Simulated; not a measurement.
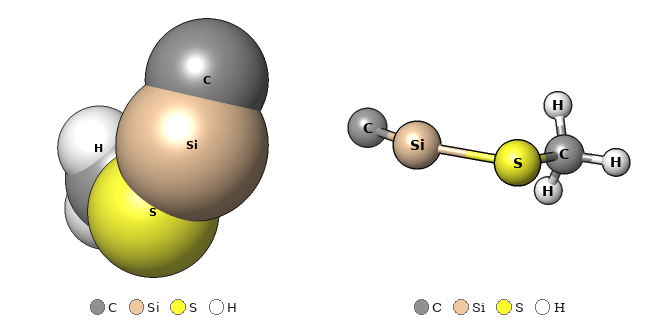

(Drawn from a calculation with the program.)

Both panels show the same species.

The species has charge −1 and is a spin singlet.

Which formula does it have?

Answer. C2H3SSi(-), 7 atoms: 2 carbon, 3 hydrogen, 1 sulfur and 1 silicon.

How many bonds of each kind are drawn?

Answer. 3 C–H, 1 C–Si, 1 S–Si, 1 C–S. Sticks follow a distance rule.

How many atoms are distinct by symmetry?

Answer. 6: 1 C, 1 Si, 1 S, 1 C, 1 H, 2 H.

Give the symmetry (Schoenflies symbol).

Answer. Cs.

Run time: the run behind this (7 atoms in its input) took 29 s (wall time) on 2 threads of Arm Neoverse V2. The host was shared, and the program was a development build.
